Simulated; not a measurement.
H₃CCl: several calculations on one system

Part 1: Relaxation

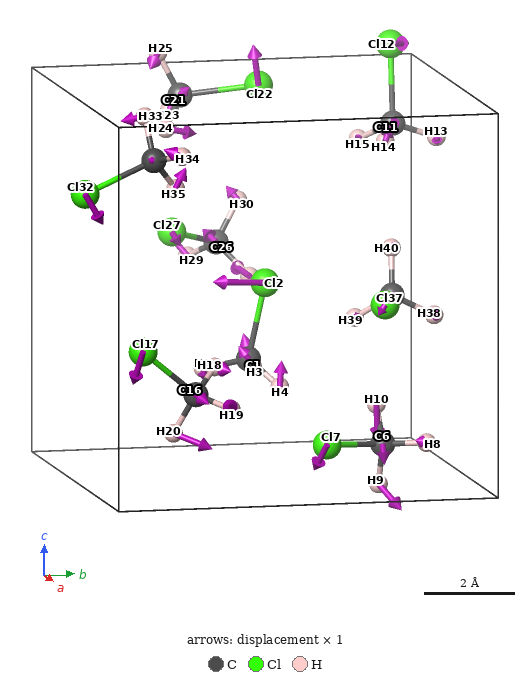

This is a relaxation of an amorphous cell of composition H3CCl. The starting structure is drawn; purple arrows show the displacements, at their true length.

The picture is a ball-and-stick view of the cell of the calculation (origin shifted), seen slightly off an axis.

The cell holds 8 CH3Cl. The run prepares the start of a later molecular dynamics calculation, from a guessed geometry.

Theory: DFT LDA, scalar-relativistic, plane waves, PAW. Set-up: plane-wave cutoff 420 eV; k-point mesh 1 × 1 × 1; occupations fermi dirac; smearing width 0.02 eV; no spin polarisation; atoms relaxed in a fixed cell; force threshold 0.3 eV/Å; at most 15 steps.

Question: What happened in the run?

Answer: Over 10 geometry steps the energy falls by 1.223 eV per cell of the calculation. The largest force component left free by the constraints goes from 1.1 to 0.28 eV/Å. The forces were under the threshold at step 6 (counted from 0), but the run went on from there. The atom that moves furthest is a Cl atom (1.35 Å along [1 −3 0]). Largest moves by element: Cl 1.35 Å, H 0.98 Å, C 0.52 Å. The cell stays as it was. Some distances before and after: C–H 1.088 → 1.111 Å, C–Cl 1.777 → 1.787 Å.

Part 2: Dynamics

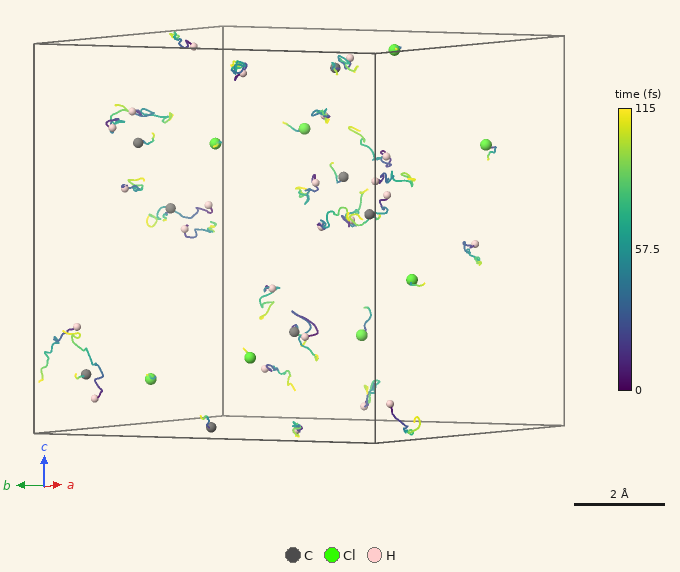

First-principles dynamics of a periodic cell with 8 CH3Cl at 1.012 g/cm³, 115 fs long. Lines trace each atom's path, coloured by time; spheres stand at the starting positions. Seen from a free direction in the simulation cell.

All numbers below come from an electronic-structure code, DFT LDA, scalar-relativistic, plane waves, PAW. Run with plane-wave cutoff 420 eV; k-point mesh 1 × 1 × 1; Fermi-Dirac smearing 0.02 eV; Langevin thermostat (NVT); set temperature 500 K; time step 0.5 fs; friction 0.02 per fs.

**Describe the motion.**

Root-mean-square distances from the starting positions over the second half, with the common drift of all atoms taken out: H 0.83 Å, Cl 0.32 Å, C 0.31 Å. The heavy atoms stay within a fraction of a molecule's size of their starting places, while the hydrogen atoms travel further, as molecules turn; so short a run doesn't tell a liquid from a solid. The mean temperature in the second half is 416 K (standard deviation 29 K). The potential energy in the second half lies on average 38.7 meV per atom above the first frame.

The run took 6.9 min on 1 thread of Intel(R) Xeon(R) Platinum 8488C (Sapphire Rapids) (shared host), peak memory 0.54 GiB.

Part 3: Dynamics

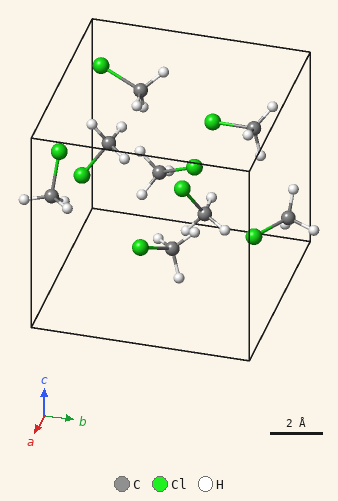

Starting frame of a dynamics run of a periodic cell with 8 CH3Cl at 1.012 g/cm³. It starts from the last geometry of an earlier run, with fresh velocities. Style: ball-and-stick. Shown: the simulation cell, from a free direction.

Method: DFT LDA, scalar-relativistic, plane waves, PAW.

Input file:
```yaml
crystal:
  lattice:
    - [8.717128, 0.0, 0.0]
    - [0.0, 8.717128, 0.0]
    - [0.0, 0.0, 8.717128]
  atoms:
    - { symbol: C, position: [0.00229603, 0.51386874, 0.06078261] }
    - { symbol: Cl, position: [0.08487121, 0.43395318, 0.23241403] }
    - { symbol: H, position: [-0.11862544, 0.5111221, 0.07150222] }
    - { symbol: H, position: [0.05762356, 0.62160346, 0.02839815] }
    - { symbol: H, position: [0.01203713, 0.43129823, -0.03590613] }
    - { symbol: C, position: [0.31360552, 0.8265334, 0.76411051] }
    - { symbol: Cl, position: [0.27169794, 0.62573253, 0.73599697] }
    - { symbol: H, position: [0.43563206, 0.8339487, 0.80688163] }
    - { symbol: H, position: [0.33393154, 0.86265484, 0.63896536] }
    - { symbol: H, position: [0.23252884, 0.88970047, 0.8381846] }
    - { symbol: C, position: [0.71784457, 1.01070285, 0.51748995] }
    - { symbol: Cl, position: [0.63492643, 1.0229556, 0.70229853] }
    - { symbol: H, position: [0.62529918, 1.04367487, 0.43690773] }
    - { symbol: H, position: [0.80456828, 1.10750067, 0.52334038] }
    - { symbol: H, position: [0.75608268, 0.89583208, 0.50260243] }
    - { symbol: C, position: [0.38914845, 0.32772417, 0.92460947] }
    - { symbol: Cl, position: [0.35045453, 0.13523649, 0.99669955] }
    - { symbol: H, position: [0.32729758, 0.4159197, 0.99712375] }
    - { symbol: H, position: [0.5111506, 0.34465735, 0.92263012] }
    - { symbol: H, position: [0.34929446, 0.32847393, 0.811894] }
    - { symbol: C, position: [0.64805505, 0.48676082, 0.68175429] }
    - { symbol: Cl, position: [0.70773137, 0.66376901, 0.77863942] }
    - { symbol: H, position: [0.53289563, 0.49809835, 0.6200303] }
    - { symbol: H, position: [0.73509906, 0.43043405, 0.6094045] }
    - { symbol: H, position: [0.63024992, 0.39266852, 0.76654512] }
    - { symbol: C, position: [0.53624497, 0.51396887, 0.21428884] }
    - { symbol: Cl, position: [0.70427724, 0.41497597, 0.30871501] }
    - { symbol: H, position: [0.58545983, 0.55849753, 0.09761424] }
    - { symbol: H, position: [0.45311387, 0.42652514, 0.19911618] }
    - { symbol: H, position: [0.49908981, 0.60614551, 0.29311341] }
    - { symbol: C, position: [0.31296532, 0.16105391, 0.56861037] }
    - { symbol: Cl, position: [0.34430713, 0.04596656, 0.39779173] }
    - { symbol: H, position: [0.33021822, 0.08777971, 0.66572473] }
    - { symbol: H, position: [0.39485587, 0.25515836, 0.55302242] }
    - { symbol: H, position: [0.19211673, 0.18551467, 0.58219217] }
    - { symbol: C, position: [0.07326023, 0.91720489, 0.15611846] }
    - { symbol: Cl, position: [0.24741989, 0.80798403, 0.14726969] }
    - { symbol: H, position: [-0.01497022, 0.8778833, 0.06005404] }
    - { symbol: H, position: [0.01190238, 0.9231827, 0.26934256] }
    - { symbol: H, position: [0.10012898, 1.04174512, 0.12871481] }
basis:
  ecutwfc: 420.0
kpoints:
  mp_grid: { grid: [1, 1, 1] }
hamiltonian:
  xc: lda
scf:
  occupations: { method: fermi_dirac, width: 0.02 }
  lower_state_search: "off"
md:
  timestep: 0.75
  n_steps: 280
  ensemble: nvt_langevin
  temperature: 500.0
  initial_velocities: maxwell_boltzmann
  seed: 327645
  friction: 0.01
```

Command:
```bash
dft run input.yaml --threads 1 --pin off --max-ram 3072MiB --backend cpu --events-out ev --progress --plain --runs-dir out
```

Q: Predict how the run goes.

A: The mean temperature in the second half is 438 K (standard deviation 32 K). The potential energy in the second half lies on average 1.8 meV per atom above the first frame. In the second half of the run the atoms are, in the root-mean-square, this far from where they began (common drift taken out): H 1.14 Å, C 0.70 Å, Cl 0.66 Å. The heavy atoms stay within a fraction of a molecule's size of their starting places, while the hydrogen atoms travel further, as molecules turn; so short a run doesn't tell a liquid from a solid.

Along the run (each row but the first and the last is the mean over the interval that it begins):

```tsv
time (fs)	potential energy (meV/atom)	T (K)
0.0	0.0	488
34.5	4.2	468
69.0	4.6	511
103.5	5.2	457
138.0	-1.1	443
172.5	2.3	417
207.0	-0.8	429
```

The paths of the atoms:

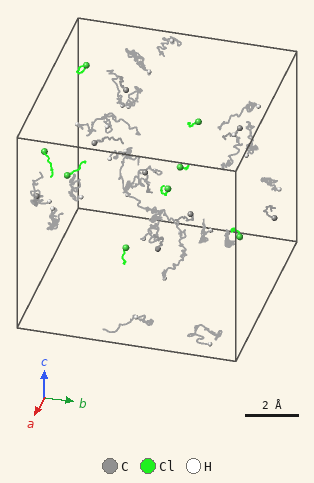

The run took 12 min on 1 thread of Intel(R) Xeon(R) Platinum 8488C (Sapphire Rapids), on a shared host, peak memory 0.56 GiB.
